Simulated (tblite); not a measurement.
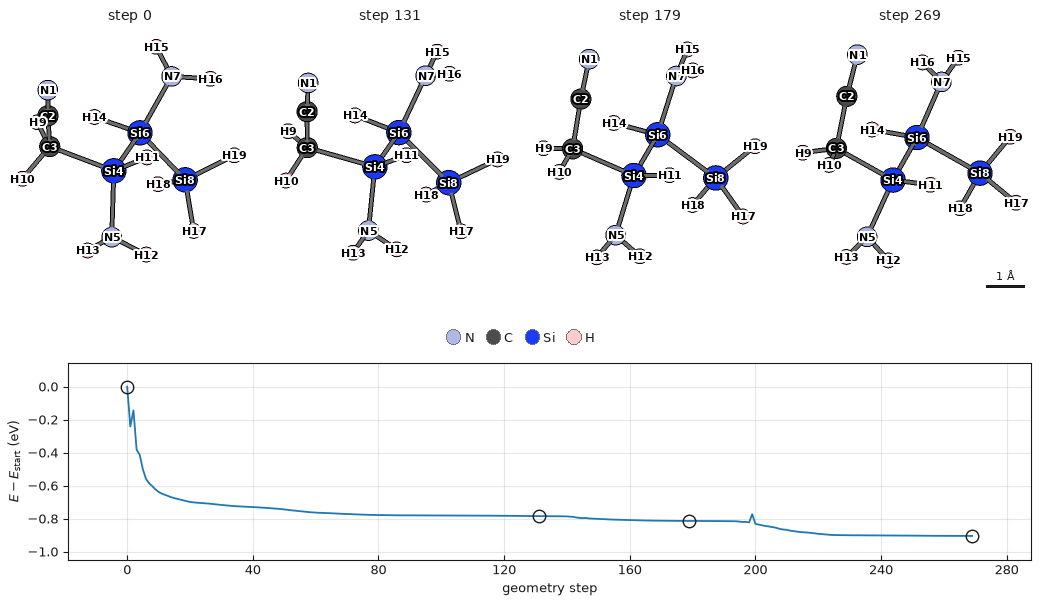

Frames of a relaxation of C$_{2}$H$_{11}$N$_{3}$Si$_{3}$, marked on the history of the run. A ball-and-stick model, seen from a free direction.

These are results of GFN2-xTB geometry optimisation, gas phase in tblite, not measurements. 

Describe the path.

Over 269 geometry steps the energy falls by 0.904 eV. The atom that moves furthest after the best rigid fit is H16 (2.07 Å). By element the largest moves are H 2.07 Å, N 1.83 Å, C 0.87 Å, Si 0.43 Å. Among the contacts that change: Si4–Si6 2.197 → 2.314 Å, Si6–Si8 2.214 → 2.314 Å, C3–Si4 1.861 → 1.936 Å, Si6–N7 1.792 → 1.726 Å. Among the angles between lasting bonds that change: Si4–N5–H13 108.2° → 119.8°, Si6–N7–H16 111.5° → 120.0°, Si6–Si4–H11 110.0° → 117.8°. Among other motions, groups turn about C3–Si4 by about 70°, Si6–Si8 by about 35°, Si4–Si6 by about 30°. From step 0 to 131: H16 moves most (0.98 Å), energy −0.784 eV. From step 131 to 179: N1 moves most (1.20 Å), energy −0.030 eV. From step 179 to 269: H16 moves most (0.81 Å), energy −0.091 eV.

Cost: the GFN2-xTB geometry optimisation behind this (19 atoms in its input) took 5.8 s of wall time on one thread of Intel Xeon at 2.7 GHz, with a peak memory of 0.18 GiB. The host was shared, so the time is rough.
